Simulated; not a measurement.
# Band extrema and thermoelectric coefficients of In5Ga3As8 (alloy, x = 0.375, one random ordering in a cell of 16 atoms, cell built by hand), part 3 of 4

Wanted: the gap, valleys, effective masses and constant-relaxation-time transport of In5Ga3As8 (alloy, x = 0.375, one random ordering in a cell of 16 atoms, cell built by hand).

DFT r2SCAN, scalar-relativistic, plane waves, PAW; PAW set soft_1.

So far, gap on the ground-state mesh (eV): step 2 (a first look on a coarse mesh) 0.327; step 3 (relaxing cell and atoms) 0.174; step 4 (relaxing cell and atoms, k-mesh 6×6×6, smearing width 0.01 eV) 0.180; step 5 (relaxing cell and atoms, k-mesh 6×6×6, smearing width 0.01 eV) 0.180. The relaxed cell has a = 8.395, c = 11.923 Å (conventional setting).

The structure was built from a prototype and need not be the compound's stable phase.

## (6) Bands over the whole zone

Transport needs the bands over the whole zone. They are solved at fixed density on 6×6×6 points, with empty bands.

Contents of input.yaml:

```yaml
crystal:
  lattice:
    - [-4.1977157953, 4.1977157953, 5.9616920275]
    - [4.1977157953, -4.1977157953, 5.9616920275]
    - [4.1977157953, 4.1977157953, -5.9616920275]
  atoms:
    - { symbol: In, position: [0.2496238882, 0.7503761118, 0.0] }
    - { symbol: Ga, position: [0.7498439591, 0.7498439591, 0.0] }
    - { symbol: In, position: [0.25, 0.75, 0.5] }
    - { symbol: In, position: [0.7503761118, 0.7503761118, 0.5007522236] }
    - { symbol: In, position: [0.2496238882, 0.2496238882, 0.4992477764] }
    - { symbol: Ga, position: [0.75, 0.25, 0.5] }
    - { symbol: Ga, position: [0.2501560409, 0.2501560409, 0.0] }
    - { symbol: In, position: [0.7503761118, 0.2496238882, 0.0] }
    - { symbol: As, position: [0.3907797699, 0.6302385666, 0.7605412033] }
    - { symbol: As, position: [0.8651954492, 0.6153250884, 0.7501296392] }
    - { symbol: As, position: [0.3697614334, 0.6092202301, 0.2394587967] }
    - { symbol: As, position: [0.8696973632, 0.6302385666, 0.2394587967] }
    - { symbol: As, position: [0.3846749116, 0.1348045508, 0.2498703608] }
    - { symbol: As, position: [0.8651954492, 0.11506581, 0.2498703608] }
    - { symbol: As, position: [0.3697614334, 0.1303026368, 0.7605412033] }
    - { symbol: As, position: [0.88493419, 0.1348045508, 0.7501296392] }
kpoints:
  mp_grid: { grid: [6, 6, 6] }
  band_path:
    path:
      - [[0.0, 0.0, 0.0], [0.0, 0.0, 0.5], [0.25, 0.25, 0.25], [0.0, 0.5, 0.0], [0.0, 0.0, 0.0], [0.5, 0.5, -0.5], [0.37394443, 0.62605557, -0.37394443]]
      - [[-0.37394443, 0.37394443, 0.37394443], [0.0, 0.0, 0.0]]
      - [[0.0, 0.0, 0.5], [-0.24788885, 0.24788885, 0.5]]
      - [[0.5, 0.5, -0.24788885], [0.5, 0.5, -0.5]]
    npoints: 8
hamiltonian:
  xc: r2scan
  pseudopotentials: { kind: paw, paw: { folder: soft_1 } }
scf:
  occupations: { method: gaussian, width: 0.01 }
  n_extra_bands: 22
output:
  eigenvalues: true
  boltztrap: { nscf_kmesh: [6, 6, 6] }
checkpoint:
  read: start.run
  write: ck
  compress: false
  write_wavefunctions: false
  write_every: 100000
```

Launch:

```sh
$ dft run input.yaml --threads 4 --pin off --max-ram 10240MiB --backend cpu --events-out ev --progress --plain --runs-dir out
```

Numbers of over 12 decimals in the logs are rounded to 6 here.

The program printed:

```text
[...]
Crystal: 16 atoms, lattice volume = 420.200 Å³
Basis set: ecut = 500 eV, 10777 PW (Γ), exchange–correlation on 256×256×256 points (64 copies of the dense FFT grid, shifted against one another)
Bands: 134, of which v1, the nominal top of the filled ones, is band 112 counted from 1 (111 counted from 0)
Symmetry: 8 space group operations
[...]
k-points: 30 of 216 (time reversal used)
[...]
SCF iter   3: F=-78353.185216 eV  HF=-78353.185216 eV  |F-HF|=2.62e-10  |Δ(HF+E_count)|=  3.93e-10  Δρ=2.10e-7  dr2=1.14e-10  dr2_τ=2.58e-12  ethr=1.00e-12  ⟨swp⟩=2.0  Hψ=9801  notcnv=0
SCF 1 converged in 3 iterations: F = -78353.185216 eV  dr2 = 1.14e-10
[...]
NSCF: frozen V_eff on 76 k-points
[...]
SCF converged after 3 iterations
Free energy (F): -78353.185216 eV
[...]
Internal energy: -78353.185216 eV  (E = F + TS)
E sigma→0 (E₀):  -78353.185216 eV
Fermi energy:    7.381744 eV
[...]
--- Band table (eV; the first three rows and the last of 30) ---
  k-point 0: bands = [... 108 lower, 6.5048, 7.2091, 7.2915, 7.2915, 7.4716, 8.1857, 8.4856, 8.6925, ... 18 higher]
  k-point 1: bands = [... 108 lower, 6.2260, 6.3897, 6.9818, 7.0286, 8.6213, 8.7502, 9.0260, 9.1640, ... 18 higher]
  k-point 2: bands = [... 108 lower, 6.1827, 6.2965, 6.4523, 6.5129, 9.2821, 9.6211, 9.6992, 9.8865, ... 18 higher]
  k-point 29: bands = [... 108 lower, 6.0286, 6.0286, 6.3140, 6.4842, 9.4471, 9.5384, 9.9509, 9.9728, ... 18 higher]
```

It took 6.5 min on 4 threads of Intel Xeon at 2.50GHz (Skylake/Cascade Lake), shared host; peak memory 4.3 GiB; 25 min of CPU time.

Electronic bands along the path, in eV, zero at the Fermi level of the run; v1 is the highest filled band, c1 the lowest empty one:

```
     point     v4     v3     v2     v1    c1    c2    c3    c4
         Γ  -0.88  -0.17  -0.09  -0.09  0.09  0.80  1.10  1.31
         X  -1.36  -1.24  -1.21  -0.94  2.30  2.31  2.66  2.67
         P  -1.34  -1.30  -1.21  -1.11  2.94  2.96  3.00  3.04
         N  -0.80  -0.70  -0.63  -0.62  1.23  1.55  2.29  2.32
         Γ  -0.88  -0.17  -0.09  -0.09  0.09  0.80  1.10  1.31
         M  -1.35  -1.35  -1.07  -0.90  2.06  2.16  2.57  2.59
         S  -1.57  -1.47  -1.30  -0.66  2.07  2.53  2.80  2.99
jump to S0  -1.57  -1.47  -1.30  -0.66  2.07  2.53  2.80  2.99
         Γ  -0.88  -0.17  -0.09  -0.09  0.09  0.80  1.10  1.31
 jump to X  -1.36  -1.24  -1.21  -0.94  2.30  2.31  2.66  2.67
         R  -1.29  -1.26  -1.16  -1.14  2.66  2.84  3.09  3.16
 jump to G  -1.29  -1.26  -1.16  -1.14  2.66  2.84  3.09  3.16
         M  -1.35  -1.35  -1.07  -0.90  2.06  2.16  2.57  2.59
```

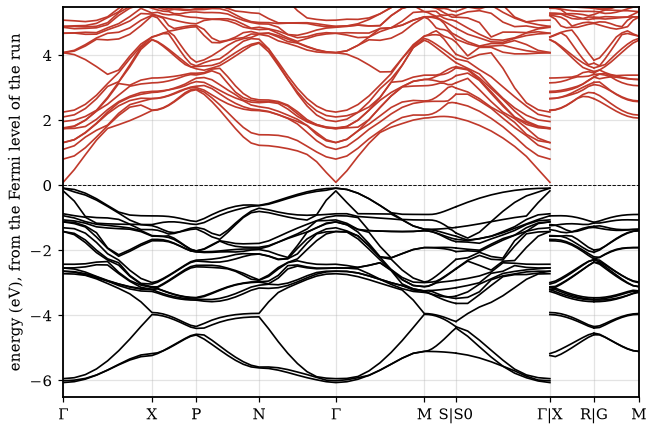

Electronic bands along the path; lines of filled and empty bands in two colours.

The path shows a direct gap of 0.18 eV (valence top at Γ, conduction bottom at Γ).

## (7) Effective masses

The curvature is taken from levels at small steps around each extremum, in 13 directions and at two step lengths.

input.yaml: that of step 6 with these lines changed.

```diff
@@ -24,9 +24,2 @@
   mp_grid: { grid: [6, 6, 6] }
-  band_path:
-    path:
-      - [[0.0, 0.0, 0.0], [0.0, 0.0, 0.5], [0.25, 0.25, 0.25], [0.0, 0.5, 0.0], [0.0, 0.0, 0.0], [0.5, 0.5, -0.5], [0.37394443, 0.62605557, -0.37394443]]
-      - [[-0.37394443, 0.37394443, 0.37394443], [0.0, 0.0, 0.0]]
-      - [[0.0, 0.0, 0.5], [-0.24788885, 0.24788885, 0.5]]
-      - [[0.5, 0.5, -0.24788885], [0.5, 0.5, -0.5]]
-    npoints: 8
 hamiltonian:
@@ -39,3 +32,13 @@
   eigenvalues: true
-  boltztrap: { nscf_kmesh: [6, 6, 6] }
+  eigenstates:
+    kpoints:
+      - [0.0, 0.0, 0.0]
+      - [-0.005344698, 0.005344698, 0.005344698]
+      - [0.005344698, -0.005344698, 0.005344698]
+      - [0.007590662, 0.007590662, -0.007590662]
+      - [0.0, 0.0, 0.007558544]
+      - [-0.007558544, 0.007558544, 0.0]
+      - [0.001588137, 0.009146681, -0.001588137]
+      - [-0.009146681, -0.001588137, 0.009146681]
+      [... 98 more points cut here ...]
 checkpoint:
```

The program printed:

```text
[...]
Crystal: 16 atoms, lattice volume = 420.200 Å³
Basis set: ecut = 500 eV, 10777 PW (Γ), exchange–correlation on 256×256×256 points (64 copies of the dense FFT grid, shifted against one another)
Bands: 134, of which v1, the nominal top of the filled ones, is band 112 counted from 1 (111 counted from 0)
Symmetry: 8 space group operations
[...]
k-points: 30 of 216 (time reversal used)
[...]
SCF iter   3: F=-78353.185216 eV  HF=-78353.185216 eV  |F-HF|=2.62e-10  |Δ(HF+E_count)|=  3.93e-10  Δρ=2.10e-7  dr2=1.14e-10  dr2_τ=2.58e-12  ethr=1.00e-12  ⟨swp⟩=2.0  Hψ=9801  notcnv=0
SCF 1 converged in 3 iterations: F = -78353.185216 eV  dr2 = 1.14e-10
[...]
SCF converged after 3 iterations
Free energy (F): -78353.185216 eV
[...]
Internal energy: -78353.185216 eV  (E = F + TS)
E sigma→0 (E₀):  -78353.185216 eV
Fermi energy:    7.381744 eV
[...]
--- Band table (eV; the first three rows and the last of 30) ---
  k-point 0: bands = [... 108 lower, 6.5048, 7.2091, 7.2915, 7.2915, 7.4716, 8.1857, 8.4856, 8.6925, ... 18 higher]
  k-point 1: bands = [... 108 lower, 6.2260, 6.3897, 6.9818, 7.0286, 8.6213, 8.7502, 9.0260, 9.1640, ... 18 higher]
  k-point 2: bands = [... 108 lower, 6.1827, 6.2965, 6.4523, 6.5129, 9.2821, 9.6211, 9.6992, 9.8865, ... 18 higher]
  k-point 29: bands = [... 108 lower, 6.0286, 6.0286, 6.3140, 6.4842, 9.4471, 9.5384, 9.9509, 9.9728, ... 18 higher]
```

Elapsed: 11 min, on 4 threads; peak memory 5 GiB; 42 min of CPU time.

This step gave:

```yaml
gap: 0.18 eV
least_direct_gap_at_the_extrema: 0.18 eV
```

Principal masses from central differences at 0.008 and 0.03 1/Å; none where several bands meet, where no mass tensor could be fitted or where the gap at the point is too small for a parabola. Band extrema:

```
      band  point  k1  k2  k3  valleys in the zone  degeneracy  E - E_VBM (eV)  direct gap there (eV)  m1 (m_e)  m2 (m_e)  m3 (m_e)  DOS mass of one valley (m_e)  conductivity mass (m_e)  non-parabolicity (1/eV)
conduction      Γ   0   0   0                    1           1            0.18                   0.18    0.0146    0.0146    0.0203                        0.0163                   0.0161                      4.4
   valence      Γ   0   0   0                    1           2               0                   0.18         -         -         -                             -                        -                        -
```

Cartesian directions of the cell. Directional masses, by row:

```
      band  point  branch from the edge  offset from the edge (eV)  m along 100 (m_e)  m along 010 (m_e)  m along 001 (m_e)  m along 110 (m_e)  m along 101 (m_e)  m along 011 (m_e)  m along 111 (m_e)
conduction      Γ                     1                          0             0.0146             0.0146             0.0204             0.0146              0.017              0.017             0.0161
   valence      Γ                     1                          0                  3                  3              0.411              0.414              0.724              0.724              0.413
   valence      Γ                     2                          0             0.0141             0.0141              0.411             0.0145             0.0291             0.0291             0.0224
   valence      Γ                     3                     0.0825              0.528              0.528             0.0202              0.528             0.0355             0.0355             0.0498
```

The band alignment (eV, zero at the valence-band maximum):

```
              energy (eV)
conduction Γ         0.18
   valence Γ         0.00
   valence Γ         0.00
   valence Γ        -0.08
```

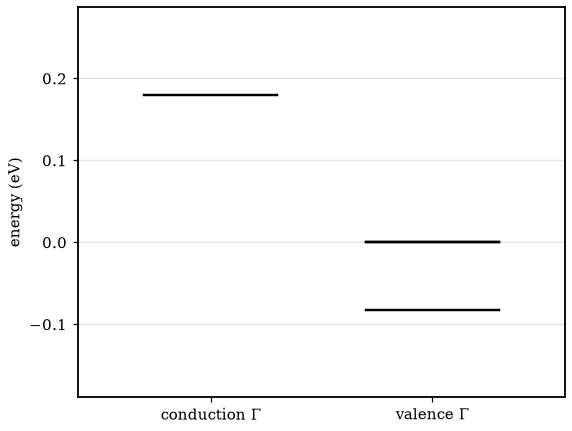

Band alignment.

The refined gap is 0.180 eV, within a few meV of the value on the ground-state mesh.

[end of part 3 of 4]

[Launcher and loader lines and one remark on files are left out of these logs.]

[Logs are printed without paths, hosts, clocks, repeated set-up lines and the standing remarks that a program may print on its own settings, such as how far it seeks lower states.]

[Hosts, paths, dates, database ids (printed as entryN), source tags and the programs' standing remarks are cut or masked in the printed files.]
